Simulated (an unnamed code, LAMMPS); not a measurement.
# Glassy 83P2O5-17Al2O3 (mol %) (80 atoms): cost and accuracy of settings, part 2 of 3

One fixed geometry of glassy 83P2O5-17Al2O3 (mol %) (80 atoms) is solved on a ladder of settings. A setting counts as converged where the r.m.s. difference of forces stays under 1 % of the r.m.s. force.

unnamed code; Kohn-Sham DFT, PBE, PAW (set soft_2), plane waves.

The cell: 20 P, 4 Al and 56 O. The quench rate of 6 K/ps far exceeds what a furnace or splat quench reaches. The starting topology of bonds comes from the classical model. Only the Γ point is sampled in the main run, in a cell whose shortest periodic width is 10 Å.

So far. Step 4 (K-mesh 2×2×2): Forces differ from the reference by 11 meV/Å r.m.s., 0.74 % of their size, within a tolerance of 1 %; the energy by -1.4 meV/atom, the pressure by +0.039 GPa and the gap by +0.011 eV. It took 51 s and 10 cycles; the reference's time can't be set against it, since the two runs asked for unlike analyses.

**5. Cutoff 500 eV**

The basis is enlarged, to see how much basis error the reference still holds. It goes from 420 to 500 eV.

Contents of input.yaml:

```yaml
crystal:
  lattice:
    - [10.13788, 0.0, 0.0]
    - [0.0, 10.13788, 0.0]
    - [0.0, 0.0, 10.13788]
  atoms:
    [... the 80 atom lines of step 3 ...]
kpoints:
  mp_grid: { grid: [1, 1, 1] }
hamiltonian:
  xc: pbe
scf:
  occupations: { method: fixed }
output:
  forces: true
  stress: true
  populations: true
  dos:
    method: { smearing: { sigma: 0.1 } }
    de: 0.1
    projected: { site_lists: { Al: [Al], O: [O], P: [P] } }
  eigenvalues: true
basis:
  ecutwfc: "500 eV"
```

The run is started by

```sh
$ dft run input.yaml --threads 8 --pin off --max-ram 15872MiB --backend cpu --events-out ev --progress --plain --runs-dir out
```

Numbers of over 12 decimals in the logs are rounded to 6 here.

What it wrote:

```text
[...]
Crystal: 80 atoms, lattice volume = 1041.937 Å³
Basis set: ecut = 500 eV, 26529 PW (Γ), exchange–correlation on 150×150×150 points (8 copies of the dense FFT grid, shifted against one another)
Bands: 304, of which v1, the nominal top of the filled ones, is band 224 counted from 1 (223 counted from 0)
Symmetry: 1 space group operations
[...]
k-points: 1
[...]
SCF iter   1: F=—  HF=-49056.023575 eV  |F-HF|=—  |Δ(HF+E_count)|=         —  Δρ=5.97e-3  dr2=4.79e-1  ethr=1.77e-3  ⟨swp⟩=6.0  Hψ=1255  notcnv=0  defer=77
[...]
SCF iter   9: F=—  HF=-49055.901335 eV  |F-HF|=—  |Δ(HF+E_count)|=   6.10e-7  Δρ=5.00e-6  dr2=2.23e-7  ethr=2.55e-10  ⟨swp⟩=3.0  Hψ=427  notcnv=0  defer=78
SCF iter  10: F=-49055.901335 eV  HF=-49055.901335 eV  |F-HF|=4.31e-9  |Δ(HF+E_count)|=   3.01e-8  Δρ=1.99e-6  dr2=3.59e-8  ethr=2.23e-11  ⟨swp⟩=21.0  Hψ=2400  notcnv=0
SCF 1 converged in 10 iterations: F = -49055.901335 eV  dr2 = 3.59e-8
[...]
SCF converged after 10 iterations
Free energy (F): -49055.901335 eV
[...]
Internal energy: -49055.901335 eV  (E = F + TS)
E sigma→0 (E₀):  -49055.901335 eV
Fermi energy:    4.421068 eV
[...]
Σ components = -49055.901335   (vs F -49055.901335, Δ=0.00e0)
--- Forces (eV/Å), atoms counted from 1 ---
  atom   1  P      1.49844887    -1.43269734     0.89148105
  atom   2  P     -0.00134407     0.74372815    -1.37856091
  atom   3  P     -3.04516884     2.24342858    -2.88590399
  atom   4  P     -0.64516384     0.77934907     1.66280822
[...]
atom  80  O      1.25545180    -0.50400145    -0.30154755
  max |Σ_I F_I| component: 5.62e-5 eV/Å
--- Stress (GPa, compression-positive) ---
        2.333728       0.682788       1.431761
        0.682790       2.623716      -1.585673
        1.431761      -1.585676      -0.536484
  P = ⅓ Tr σ = 1.4737 GPa (14.737 kbar)
--- Band table (eV) ---
[...]
--- Löwdin populations: 80 sites ---
  site symbol       q [e]
     0      P      2.7788
     1      P      2.7228
     2      P      2.7788
[...]
79      O      6.7170
  spilling = 0.017417 (of n_electrons = 448.000000)
```

Elapsed: 8.1 s, on 8 threads of Arm Neoverse V2, shared host; peak memory 1.5 GiB.

Forces differ from the reference by 1.1 meV/Å r.m.s., 0.077 % of their size, well within a tolerance of 1 %; the energy by -3.7 meV/atom and the pressure by +0.024 GPa.

**6. Support functions high**

With localised support functions most steps grow linearly with size, though the diagonalisation grows faster unless the density matrix is cut; this run measures error and cost at this size. Besides, the program derives a nominal cutoff of 631 eV for this run, against the reference's 420.

This step: Kohn-Sham DFT, PBE, PAW (set soft_2), localised support functions (high) (unnamed code).

input.yaml, the sections that differ from step 5:

```yaml
scf:
  occupations: { method: fixed }
  eigensolver: { kind: { support_functions: { accuracy: high } } }
  max_iter: 150
output:
  forces: true
  stress: true
  populations: true
  dos:
    method: { smearing: { sigma: 0.08 } }
    de: 0.1
    projected: { site_lists: { Al: [Al], O: [O], P: [P] } }
  eigenvalues: true
# crystal, kpoints, hamiltonian: as in step 5
# basis: removed
```

What it wrote:

```text
Warning: scf.eigensolver.kind.support_functions: disabling space-group detection — the functions' gradient is summed over unrotated k-points, so no spatial operation reduces the k-mesh or symmetrises the density; time reversal is kept, so that k and −k are solved as one point where they differ and the mesh holds both, and exact exchange and, on two spinor components, a DFT+U term hold to it where the run has them: [...]
Warning: basis.ecutwfc = 631 eV, auto-derived: no grid that the accuracy of the support functions lays serves the files at the lower one that their records recommend; a deck with other species or settings can derive another value
settings of this run that can trade accuracy for cost: scf.eigensolver.kind.support_functions [...]
[...]
Crystal: 80 atoms, lattice volume = 1041.937 Å³
Basis set: ecut = 631 eV, 37529 PW (Γ), exchange–correlation on 216×216×216 points (8 copies of the dense FFT grid, shifted against one another)
Bands: 269, of which v1, the nominal top of the filled ones, is band 224 counted from 1 (223 counted from 0)
Symmetry: 1 space group operations
k-points: 1
[...]
SCF iter   1: F=—  HF=-49013.508888 eV  |F-HF|=—  |Δ(HF+E_count)|=         —  Δρ=1.27e-1  dr2=1.61e2  ethr=1.00e-1
[...]
SCF iter  18: F=—  HF=-49056.060974 eV  |F-HF|=—  |Δ(HF+E_count)|=   7.97e-4  Δρ=1.78e-6  dr2=2.93e-8  ethr=4.24e-12  κ⁻¹=1.5e-5(r=7)
SCF iter  19: F=-49056.061072 eV  HF=-49056.061072 eV  |F-HF|=2.91e-9  |Δ(HF+E_count)|=   9.88e-5  Δρ=7.69e-7  dr2=8.26e-9  ethr=4.24e-12
SCF 1 converged in 19 iterations: F = -49056.062625 eV  dr2 = 8.26e-9
[...]
output.dos: on the support functions the solved levels are converged up to 6.328 eV from the Fermi level, so that the curves end at 5.782 eV, below the run's highest bands: a larger scf.n_extra_bands or scf.max_iter (beside forces or a stress its default or more) can extend them
SCF converged after 19 iterations
Stability not checked: this state was not tested for a lower state beside it, because the mixer in use, unlike msr1, does not test its closes by its own steps (another_mixer; see scf.mixing.algorithm and scf.lower_state_search)
Free energy (F): -49056.062625 eV
[...]
Internal energy: -49056.062625 eV  (E = F + TS)
E sigma→0 (E₀):  -49056.062625 eV
Fermi energy:    4.420356 eV
[...]
Σ components = -49056.062625   (vs F -49056.062625, Δ=0.00e0)
--- Forces (eV/Å), atoms counted from 1 ---
  atom   1  P      1.49899551    -1.43308971     0.89181967
  atom   2  P     -0.00154834     0.74365939    -1.37859427
  atom   3  P     -3.04540506     2.24361068    -2.88601121
  atom   4  P     -0.64627225     0.77918840     1.66298528
[...]
atom  80  O      1.25482070    -0.50422273    -0.30118943
  max |Σ_I F_I| component: 3.29e-4 eV/Å
--- Stress (GPa, compression-positive) ---
        2.320692       0.682954       1.431897
        0.682956       2.610025      -1.585875
        1.431897      -1.585878      -0.550607
  P = ⅓ Tr σ = 1.4600 GPa (14.600 kbar)
--- Band table (eV) ---
[...]
--- Löwdin populations: 80 sites ---
  site symbol       q [e]
     0      P      2.7784
     1      P      2.7225
     2      P      2.7785
[...]
79      O      6.7173
  spilling = 0.017398 (of n_electrons = 448.000000)
[...]
```

The job ended after 5.9 min (8 threads; peak memory 11 GiB).

The program notes that the band table was not solved further than the SCF left it and it switched symmetry off.

Keys that differ from the reference: support_functions.accuracy = "high" and scf.max_iter = 150.

Forces differ from the reference by 0.82 meV/Å r.m.s., 0.058 % of their size, well within a tolerance of 1 %; the energy by -5.7 meV/atom. It took 5.9 min and 19 cycles; the reference's time can't be set against it, since the two runs asked for unlike analyses.

**7. Functional revPBE**

This functional strengthens the gradient correction of exchange, which tends to weaken binding against PBE.

This step: Kohn-Sham DFT, revPBE, PAW (set soft_2), plane waves (unnamed code).

Changes to input.yaml since step 6:

```diff
@@ -10,7 +10,5 @@
 hamiltonian:
-  xc: pbe
+  xc: revpbe
 scf:
   occupations: { method: fixed }
-  eigensolver: { kind: { support_functions: { accuracy: high } } }
-  max_iter: 150
 output:
```

What it wrote:

```text
[...]
Crystal: 80 atoms, lattice volume = 1041.937 Å³
Basis set: ecut = 420 eV, 20341 PW (Γ), exchange–correlation on 144×144×144 points (8 copies of the dense FFT grid, shifted against one another)
Bands: 304, of which v1, the nominal top of the filled ones, is band 224 counted from 1 (223 counted from 0)
Symmetry: 1 space group operations
[...]
k-points: 1
[...]
SCF iter   1: F=—  HF=-49181.362119 eV  |F-HF|=—  |Δ(HF+E_count)|=         —  Δρ=6.84e-3  dr2=6.12e-1  ethr=1.77e-3  ⟨swp⟩=6.0  Hψ=1255  notcnv=0  defer=77
[...]
SCF iter   9: F=—  HF=-49181.229598 eV  |F-HF|=—  |Δ(HF+E_count)|=   1.25e-6  Δρ=6.02e-6  dr2=3.04e-7  ethr=3.11e-10  ⟨swp⟩=3.0  Hψ=505  notcnv=0  defer=78
SCF iter  10: F=-49181.229598 eV  HF=-49181.229598 eV  |F-HF|=1.83e-8  |Δ(HF+E_count)|=   8.73e-8  Δρ=1.90e-6  dr2=3.29e-8  ethr=2.23e-11  ⟨swp⟩=22.0  Hψ=2396  notcnv=0
SCF 1 converged in 10 iterations: F = -49181.229598 eV  dr2 = 3.29e-8
[...]
SCF converged after 10 iterations
Free energy (F): -49181.229598 eV
[...]
Internal energy: -49181.229598 eV  (E = F + TS)
E sigma→0 (E₀):  -49181.229598 eV
Fermi energy:    4.562850 eV
[...]
Σ components = -49181.229598   (vs F -49181.229598, Δ=0.00e0)
--- Forces (eV/Å), atoms counted from 1 ---
  atom   1  P      1.52958407    -1.43750766     0.88046464
  atom   2  P      0.00722239     0.74235942    -1.38010799
  atom   3  P     -3.05319535     2.24698725    -2.90734071
  atom   4  P     -0.63847429     0.79125558     1.66372165
[...]
atom  80  O      1.29959647    -0.51038108    -0.29670664
  max |Σ_I F_I| component: 9.37e-5 eV/Å
--- Stress (GPa, compression-positive) ---
        4.830979       0.702899       1.416122
        0.702901       5.132530      -1.601375
        1.416122      -1.601378       1.891803
  P = ⅓ Tr σ = 3.9518 GPa (39.518 kbar)
--- Band table (eV) ---
[...]
--- Löwdin populations: 80 sites ---
  site symbol       q [e]
     0      P      2.7687
     1      P      2.7129
     2      P      2.7694
[...]
79      O      6.7219
  spilling = 0.017354 (of n_electrons = 448.000000)
```

The job ended after 6.6 s (8 threads; peak memory 1.2 GiB).

Forces differ from the reference by 48 meV/Å r.m.s., 3.4 % of their size; the pressure by +2.5 GPa and the gap by +0.015 eV.

**8. A changed input**

The input is spoilt on purpose; the run shows how that looks.

This step: Kohn-Sham DFT, PBE, PAW (set soft_2), localised support functions (medium) (unnamed code).

input.yaml, the sections that differ from step 7:

```yaml
hamiltonian:
  xc: pbe
scf:
  occupations: { method: fixed }
  eigensolver: { kind: { support_functions: { accuracy: medium, radius: 2.0 } } }
  max_iter: 50
output:
  forces: true
# crystal, kpoints: as in step 7
```

What it wrote:

```text
Warning: scf.eigensolver.kind.support_functions: disabling space-group detection — the functions' gradient is summed over unrotated k-points, so no spatial operation reduces the k-mesh or symmetrises the density; time reversal is kept, so that k and −k are solved as one point where they differ and the mesh holds both, and exact exchange and, on two spinor components, a DFT+U term hold to it where the run has them: [...]
Warning: basis.ecutwfc = 464 eV, auto-derived: no grid that the accuracy of the support functions lays serves the files at the lower one that their records recommend; a deck with other species or settings can derive another value
settings of this run that can trade accuracy for cost: scf.eigensolver.kind.support_functions [...]
Engine: dft, aarch64-unknown-linux-gnu
Pseudopotentials: kind: paw
Pseudopotential: P, paw, valence charge 5, recommended cutoff 420 eV (normal), P.paw
Pseudopotential: Al, paw, valence charge 3, recommended cutoff 420 eV (normal), Al.paw
Pseudopotential: O, paw, valence charge 6, recommended cutoff 420 eV (normal), O.paw
[... 5 lines on functional and potentials left out ...]
Error: SCF: the radius of support functions is under 3.46 Å, the least for these sites at the functions' level (scf.eigensolver.kind.support_functions.accuracy). Use scf.eigensolver.kind: auto, or type scf.eigensolver.kind.support_functions.radius at least as long, [...]
```

Run time: 2.3 s. Hardware: 8 threads; peak memory 0.26 GiB.

The program refuses radii under 3.46 Å for these atoms at this level.

**9. The ladder side by side**

Each row is set against the plane-wave reference (Kohn-Sham DFT, PBE, PAW (set soft_2), plane waves; r.m.s. force component 1.43 eV/Å). Energies are set beside the reference only for runs with its functional, potentials and electron count. The program adds a Pulay correction for the finite basis to its stress, so pressure follows the cutoff otherwise than in a code without one. Times are for 8 threads of Arm Neoverse V2, shared host. The reference's time includes ELF and grids, which some other runs skip.

```
                   run  Δ force, r.m.s. (meV/Å)  share of r.m.s. force (%)  Δ energy (meV/atom)  Δ pressure (GPa)  Δ gap (eV)  cycles     time  host memory (GiB)
             reference                        -                          -                    -                 -           -      10    7.3 s                1.2
          k-mesh 2×2×2                     10.7                      0.745                -1.39            0.0392      0.0111      10     51 s                 10
         cutoff 500 eV                     1.10                     0.0768                -3.71            0.0242      0.0011      10    8.1 s                1.5
support functions high                    0.824                     0.0575                -5.73            0.0106      6.0e-4      19  5.9 min                 11
     functional revPBE                     48.3                       3.37                    -              2.50       0.015      10    6.6 s                1.2
```

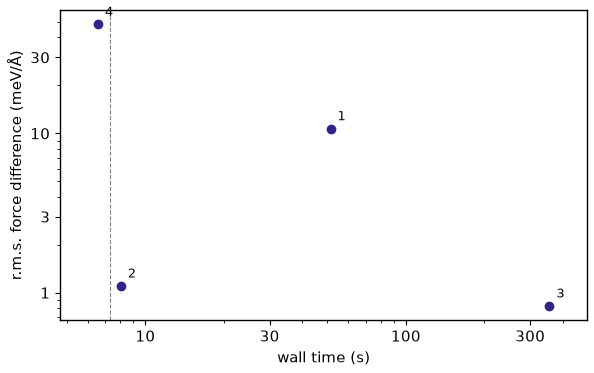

Force difference from the reference against wall time; the dashed line marks the reference's time. Points: 1 k-mesh 2×2×2; 2 cutoff 500 eV; 3 support functions high; 4 functional revPBE.

**10. The reference in detail**

With the settings judged, the reference run is read for its physics.

Neighbours are counted within 2.11 Å (O-P), 2.49 Å (O-Al).

Length of the force by element and coordination:

```
element  coordination  atoms  mean length of the force (eV/Å)  spread  least  most
     Al           all      4                             2.24   0.507   1.75  3.08
     Al             4      1                             1.75       0   1.75  1.75
     Al             5      3                             2.41   0.486   1.94  3.08
      O           all     56                             1.76   0.856  0.337  5.02
      O             1      7                             1.28   0.421  0.699  2.11
      O             2     49                             1.83   0.880  0.337  5.02
      P           all     20                             3.30    1.40  0.749  6.49
      P             4     14                             3.38    1.59  0.749  6.49
      P             5      6                             3.14   0.799   1.95  4.22
```

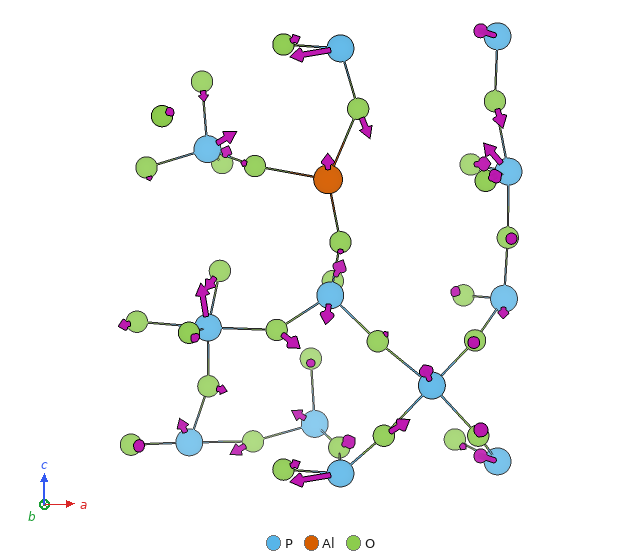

Forces as arrows; the longest in the cell is 6.49 eV/Å. Drawn is a stretch of 9 Å of the 10 Å that the cell measures along a and a slice 4 Å thick, seen along the normal of the ac plane. Bonds to atoms that aren't drawn are left out.

Löwdin charges by element and coordination (they lack the spilled electrons, 0.097 e an atom on average):

```
element  coordination  atoms  mean charge (e)  spread   least    most
     Al           all      4             1.40  0.0291    1.37    1.44
     Al             4      1             1.44       0    1.44    1.44
     Al             5      3             1.38  0.0106    1.37    1.39
      O           all     56           -0.762  0.0522  -0.898  -0.683
      O             1      7           -0.860  0.0356  -0.898  -0.794
      O             2     49           -0.748  0.0372  -0.839  -0.683
      P           all     20             2.24  0.0421    2.13    2.32
      P             4     14             2.26  0.0367    2.20    2.32
      P             5      6             2.22  0.0406    2.13    2.25
```

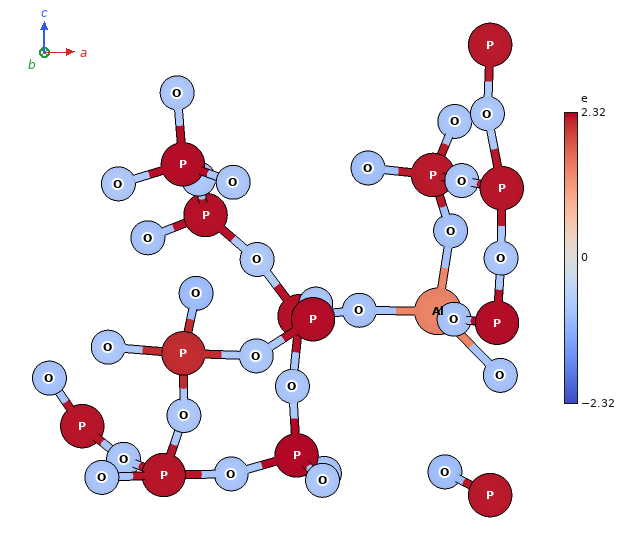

Atoms coloured by Löwdin charge. Drawn is a slice 5 Å thick, seen along the normal of the ac plane.

Density of states as counts of states in windows of 1 eV (from the Fermi level), total and the larger projections:

```
from (eV)  to (eV)  total   O p  P p  O s
      -10       -9   12.5   8.8  1.6  0.8
       -9       -8   17.4  12.5  2.1  1.3
       -8       -7   22.1  17.3  2.1  1.4
       -7       -6   35.7  30.5  2.1  1.6
       -6       -5   40.5  35.6  2.0  1.5
       -5       -4   38.7  34.8  1.4  1.3
       -4       -3   49.7  46.0  1.2  1.1
       -3       -2   32.9  30.9  0.7  0.5
       -2       -1   25.2  23.7  0.7  0.2
       -1        0   10.3   9.8  0.2  0.1
        0        1    1.1   1.1  0.0  0.0
        1        2    2.0   0.3  0.2  0.5
        2        3    6.1   1.0  1.3  1.1
        3        4    6.0   0.9  1.8  1.0
        4        5   11.6   1.5  3.8  1.8
```

With fixed occupations the program's Fermi level is the highest filled level; weight inside the gap is the broadening of levels at its edges.

Between -26 and -10 eV lie 162 more states.

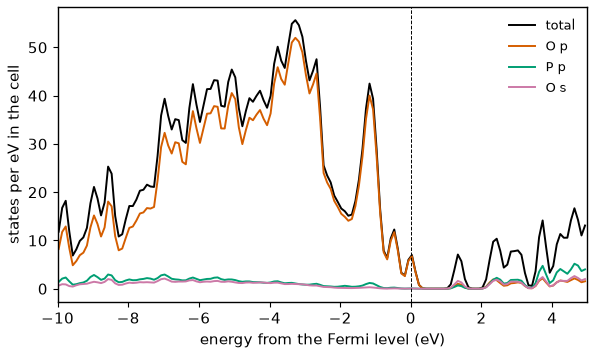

Total and projected density of states, with the broadening of the input.

The levels nearest the highest filled one (over half full), pooled over k-points and spins:

```
level less the highest filled one (eV)  occupation
                                 -1.01           2
                                -0.996           2
                                -0.861           2
                                -0.549           2
                                -0.425           2
                                     0           2
                                  1.35           0
                                  2.31           0
                                  2.49           0
                                  2.84           0
                                  3.09           0
                                  3.70           0
```

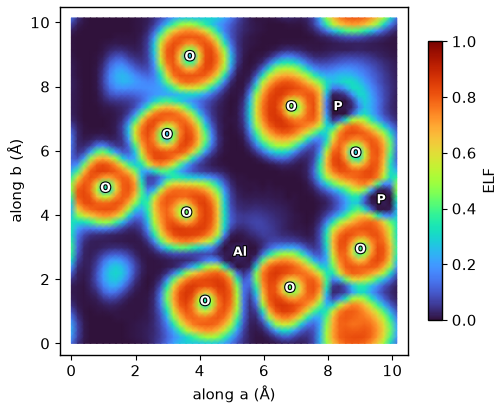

ELF in the ab plane at fractional z = 0.708, with atoms of P and Al and O within 0.2 Å of it. It is the smooth field of the valence electrons, not physical close to the nuclei. The map starts off the cell's origin, so that atoms lie inside it.

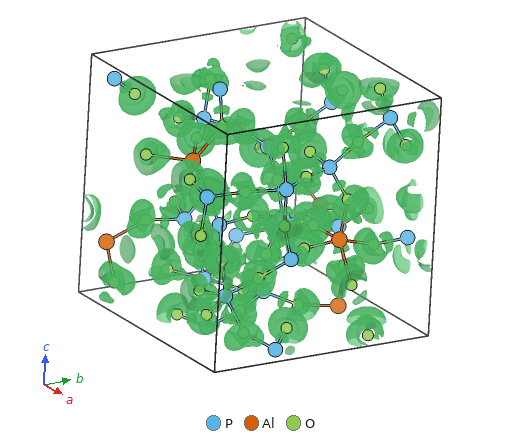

Surface of ELF = 0.81. Bonds to atoms that aren't drawn are left out.

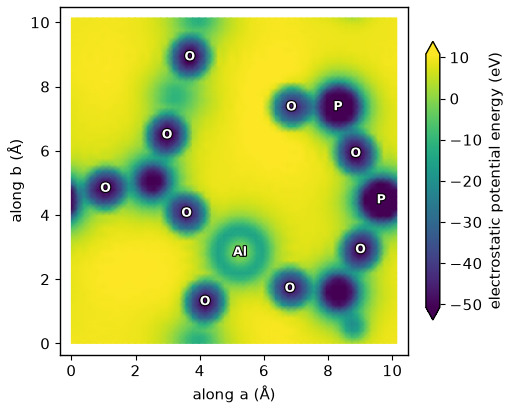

Electrostatic potential energy in the ab plane at fractional z = 0.708, with atoms of P and Al and O within 0.2 Å of it. With pseudopotentials it is smooth inside the atoms' cores, unlike the true potential. The map starts off the cell's origin, so that atoms lie inside it.

Mean Löwdin charges: Al +1.40, O -0.76, P +2.24 e (they miss 1.7 % of the electrons, so they add up to more than the cell's charge).

(Part 2 of 3 ends here.)

[Logs are printed without paths, hosts, clocks, repeated set-up lines and the standing remarks that a program may print on its own settings, such as how far it seeks lower states.]

[Hosts, paths, dates, database ids (printed as entryN), source tags and the programs' standing remarks are cut or masked in the printed files.]
